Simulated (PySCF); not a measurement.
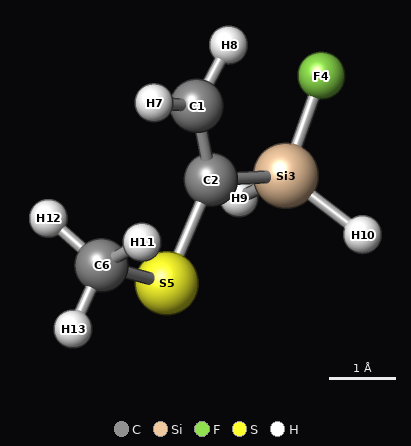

Figure 1. The input geometry of the first run (ball-and-stick view, seen at a tilt; atoms are numbered from 1 in the order of the input).

## Two runs on C3H7FSSi

System: C3H7FSSi, SMILES C=C([SiH2]F)SC.
Method of the first run: TDDFT PBE0/def2-SVPD, vertical, gas phase, core orbitals frozen in the response (PySCF 2.14.0).

The geometry comes from this level: PBE0-D3(BJ)/def2-SVP. Text and figures count atoms from 1; the logs count them from 0 in places.

## Input file, the first run
```
{"job": {"kind": "uv", "xc": "PBE0", "basis": "def2-SVPD", "ip": true}, "charge": 0, "multiplicity": 1}
C     -0.337879     1.147917     0.057207
C     -0.449144    -0.186884    -0.059414
Si    -2.111435    -0.988780     0.269437
F     -3.147709     0.213283     0.634292
S      0.814904    -1.312014    -0.508103
C      2.234146    -0.243046    -0.785955
H      0.594967     1.690620    -0.120647
H     -1.209694     1.742052     0.343346
H     -2.048070    -1.920349     1.428431
H     -2.621577    -1.695034    -0.936878
H      2.032882     0.480066    -1.590350
H      2.518812     0.288729     0.134117
H      3.059496    -0.900298    -1.091115
```

The first line tells a small driver script what to run in PySCF; the rest is the geometry in Å.

Command:
```bash
OMP_NUM_THREADS=1 python <driver script> task.json out
```

Hardware: 1 CPU thread, shared host.

## Output (the first run)
```
coarse grid: 11936 points
cycle   1  E = -905.0733329715  dE =  3.870e-01  |g| = 5.205e-01  |ddm| = 5.079e+00
cycle   2  E = -905.0119921740  dE =  6.134e-02  |g| = 8.016e-01  |ddm| = 1.491e+00
cycle   3  E = -905.1267033233  dE = -1.147e-01  |g| = 6.985e-02  |ddm| = 8.657e-01
cycle   4  E = -905.1276684896  dE = -9.652e-04  |g| = 3.442e-02  |ddm| = 2.023e-01
cycle   5  E = -905.1279526316  dE = -2.841e-04  |g| = 1.329e-02  |ddm| = 7.538e-02
cycle   6  E = -905.1279956877  dE = -4.306e-05  |g| = 2.585e-03  |ddm| = 2.098e-02
cycle   7  E = -905.1279974059  dE = -1.718e-06  |g| = 6.653e-04  |ddm| = 8.066e-03
final grid: 106504 points
cycle   8  E = -905.2289140687  dE = -2.637e-05  |g| = 8.563e-03  |ddm| = 9.509e-02
cycle   9  E = -905.2288965482  dE =  1.752e-05  |g| = 1.154e-02  |ddm| = 2.977e-02
cycle  10  E = -905.2289332987  dE = -3.675e-05  |g| = 1.079e-03  |ddm| = 2.071e-02
cycle  11  E = -905.2289336398  dE = -3.411e-07  |g| = 3.279e-04  |ddm| = 2.854e-03
cycle  12  E = -905.2289336656  dE = -2.585e-08  |g| = 9.912e-05  |ddm| = 6.809e-04
cycle  13  E = -905.2289336678  dE = -2.116e-09  |g| = 4.215e-05  |ddm| = 2.556e-04
cycle  14  E = -905.2289336682  dE = -4.904e-10  |g| = 5.627e-06  |ddm| = 1.034e-04
converged SCF energy = -905.2289336682

Static polarisability (au): isotropic 84.633, principal 63.541 90.741 99.616

Singlet excitations
state   eV       nm        f      main configurations
  1   4.8712    254.5   0.00223   H->L+1 0.94
  2   5.3505    231.7   0.17511   H->L 0.92
  3   5.8798    210.9   0.00479   H->L+2 0.96
  4   6.1975    200.1   0.00015   H->L+3 0.83
  5   6.6616    186.1   0.00799   H->L+4 0.71, H->L+5 0.15, H->L+3 0.09
  6   6.9015    179.6   0.00007   H->L+5 0.75, H->L+4 0.18
  7   6.9997    177.1   0.00495   H-2->L 0.91
  8   7.0738    175.3   0.00588   H->L+8 0.60, H-1->L+1 0.12, H->L+7 0.10
  9   7.1733    172.8   0.02086   H->L+6 0.90
 10   7.1943    172.3   0.00273   H-1->L+1 0.50, H->L+7 0.40

Triplet excitations (Tamm-Dancoff, eV): 3.5471 4.5963 5.6495 5.9434
Vertical ionisation energy (delta-SCF) = 8.4873 eV
```

The second run used a changed input.

## The two runs side by side

```csv
quantity,the first run,the second run
outcome,converged,converged
total energy (hartree),−905.228934,−905.543533
HOMO (eV),−6.54,−6.32
LUMO (eV),−0.56,−0.04
dipole moment (D),2.32,2.16
lowest excitation (eV),4.87,5.14
SCF iterations,14,14
strongest computed line (eV),5.35,5.74
basis functions,190,106
wall time (shared host),66 s,13 s
```

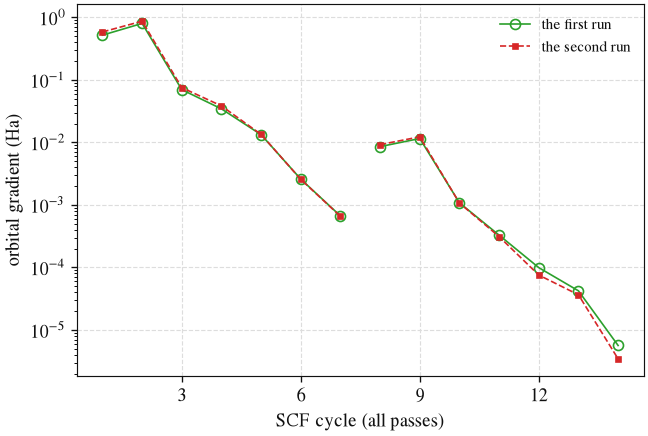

Figure 2. Convergence of the two runs: orbital gradient against the SCF cycle. A break in a curve parts two SCF passes (coarse and final grid). The first run takes 14 cycles in all, and the second run takes 14.

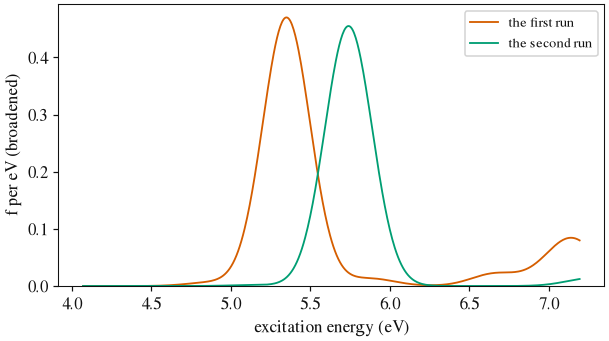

Figure 3. Absorption of the two runs from their computed states, each broadened by a Gaussian of 0.35 eV full width; the range ends where the shorter list of states ends.

What was changed in the input?

The change (lines with − go, lines with + come):
```diff
-"basis": "def2-SVPD"
-"ip": true
+"basis": "6-31G*"
```

The total energy of the second run is 197.4 kcal/mol lower, which measures the change of settings and not a stability. The HOMO goes from −6.54 to −6.32 eV. The LUMO goes from −0.56 to −0.04 eV. The dipole moment goes from 2.32 to 2.16 D. The lowest excitation goes from 4.87 to 5.14 eV. The strongest computed line goes from 5.35 to 5.74 eV (the strongest in each run, whichever transition that is). Diffuse functions give room to the loosely bound empty orbitals, which lowers the LUMO. The number of SCF iterations is the same. The basis functions go from 190 to 106.

## Output (the second run)
```
coarse grid: 11936 points
cycle   1  E = -905.5319360966  dE =  4.448e-01  |g| = 5.854e-01  |ddm| = 3.340e+00
cycle   2  E = -905.4644418426  dE =  6.749e-02  |g| = 8.706e-01  |ddm| = 1.112e+00
cycle   3  E = -905.5974472588  dE = -1.330e-01  |g| = 7.527e-02  |ddm| = 6.830e-01
cycle   4  E = -905.5986149269  dE = -1.168e-03  |g| = 3.839e-02  |ddm| = 1.241e-01
cycle   5  E = -905.5989728869  dE = -3.580e-04  |g| = 1.340e-02  |ddm| = 4.264e-02
cycle   6  E = -905.5990161471  dE = -4.326e-05  |g| = 2.561e-03  |ddm| = 1.308e-02
cycle   7  E = -905.5990178975  dE = -1.750e-06  |g| = 6.562e-04  |ddm| = 3.896e-03
final grid: 106504 points
cycle   8  E = -905.5435092954  dE = -1.660e-05  |g| = 9.223e-03  |ddm| = 2.320e-02
cycle   9  E = -905.5434905175  dE =  1.878e-05  |g| = 1.227e-02  |ddm| = 2.216e-02
cycle  10  E = -905.5435326338  dE = -4.212e-05  |g| = 1.070e-03  |ddm| = 1.412e-02
cycle  11  E = -905.5435329493  dE = -3.155e-07  |g| = 3.108e-04  |ddm| = 1.354e-03
cycle  12  E = -905.5435329729  dE = -2.358e-08  |g| = 7.537e-05  |ddm| = 3.221e-04
cycle  13  E = -905.5435329740  dE = -1.122e-09  |g| = 3.644e-05  |ddm| = 1.054e-04
cycle  14  E = -905.5435329744  dE = -3.499e-10  |g| = 3.436e-06  |ddm| = 4.097e-05
converged SCF energy = -905.5435329744

Static polarisability (au): isotropic 68.361, principal 46.166 77.043 81.874

Singlet excitations
state   eV       nm        f      main configurations
  1   5.1426    241.1   0.00059   H->L+1 0.94
  2   5.7409    216.0   0.16952   H->L 0.92
  3   6.4018    193.7   0.00002   H->L+2 0.94
  4   7.1050    174.5   0.00010   H->L+3 0.97
  5   7.2520    171.0   0.00440   H-2->L 0.95
  6   7.4876    165.6   0.00252   H-1->L+1 0.91
  7   7.7185    160.6   0.01840   H-2->L+1 0.86, H-1->L 0.10
  8   7.7509    160.0   0.00060   H-3->L 0.76, H->L+4 0.17
  9   7.9072    156.8   0.00222   H->L+4 0.79, H-3->L 0.17
 10   7.9601    155.8   0.16803   H-1->L 0.76, H-2->L+1 0.11

Triplet excitations (Tamm-Dancoff, eV): 3.6632 4.8160 5.8981 6.3308
```

Hardware used for the timed runs behind this: one thread of Arm Neoverse V1. The machines were shared with other jobs.
